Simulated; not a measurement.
# ZrN/AlN/Mg: predicting the conductance of a thicker barrier

**Method.** Plane waves with PAW datasets, PBE. Interfaces are relaxed in a short slab (with D3(BJ) where the barrier is layered), set between ideal electrode layers that go on as semi-infinite leads, and the zero-bias conductance G at 300 K comes from T(E) on a typed mesh. The error is the largest of the program's estimates from energy step, mesh, the leads' potential steps and neutrality; its separate bound for narrow resonances between the energies solved isn't counted and can be far larger. The lower electrode is ZrN (rock salt 111), the upper Mg (hcp 0001) and the barrier AlN (wurtzite 0001), on a net of side 3.191 Å; d is the distance between the electrodes' last planes.

What is known so far:

```tsv
planes in the barrier	d (Å)	G (S/m²)	error (%)	lead step (meV)
4	6.96	8.10e12	22	61
8	11.92	3.20e11	15	61
12	16.88	1.70e10	16	61
```

Q: A further run has 16 planes, d = 21.85 Å. Fit G ∝ exp(−βd) to the rows shown and predict its conductance.

**Worked fit.** Take y = ln G: 29.72, 26.49 and 23.56. The means are d = 11.92 Å and y = 26.59; Σ(Δd Δy) = −30.58 and Σ(Δd)² = 49.20, so the slope is −0.622 Å⁻¹ (β = 0.622 Å⁻¹). At d = 21.85 Å, y = 26.59 − 0.622 × 9.93 = 20.42, or G = 7.37e8 S/m².

What the calculation gave: The run gave 1.22e9 S/m², with an error estimate of 18 % and a lead step of 61 meV. The prediction is 0.606 times that, too low by 39 %. That lies within the runs' own error estimates, carried through the fit.

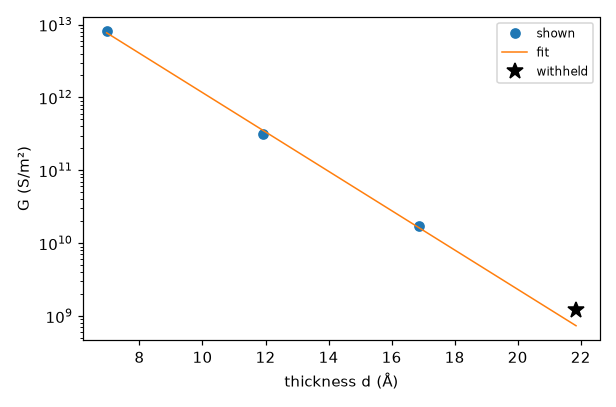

Fit and withheld run.

Caveats: The interfaces are ideal, one cell wide, strained to a common net and relaxed from one registry with their symmetry kept. PBE's gaps are too small, so true decay constants are likely larger where the Fermi level lies deep in a gap. No spin-orbit coupling, phonons, disorder or image charges enter. The rows shown are chosen by tests on error estimates (under 100 to 120 %), lead steps (under 150 meV, though the program warns over 25), intact interfaces and, for fits, a steady trend in the rows shown; the data set holds 414 series of this kind, and not all pass.

Measured cost of this study's runs, whether or not they are used above (PBE, cutoff 420 eV), all on 4 threads of Arm Neoverse V1, shared host:

| run | formula | atoms | k-mesh | wall time |
| --- | --- | --- | --- | --- |
| cell relaxation | ZrN | 6 | 12×12×4 | 8 s |
| cell relaxation | Mg | 2 | 12×12×6 | 1.9 s |
| relaxation of atoms | Mg2ZrAl2N3 | 16 | 8×8×1 | 2.1 min |
| SCF and transmission | Mg11Zr7Al2N10 | 30 | 12×12×1 | 3.5 min |
| SCF and transmission | Mg11Zr7Al4N12 | 34 | 12×12×1 | 3.9 min |
| SCF and transmission | Mg11Zr7Al6N14 | 38 | 12×12×1 | 5 min |
| SCF and transmission | Mg11Zr7Al8N16 | 42 | 12×12×1 | 5.8 min |

[Logs are printed without paths, hosts, clocks, repeated set-up lines and the standing remarks that a program may print on its own settings, such as how far it seeks lower states.]
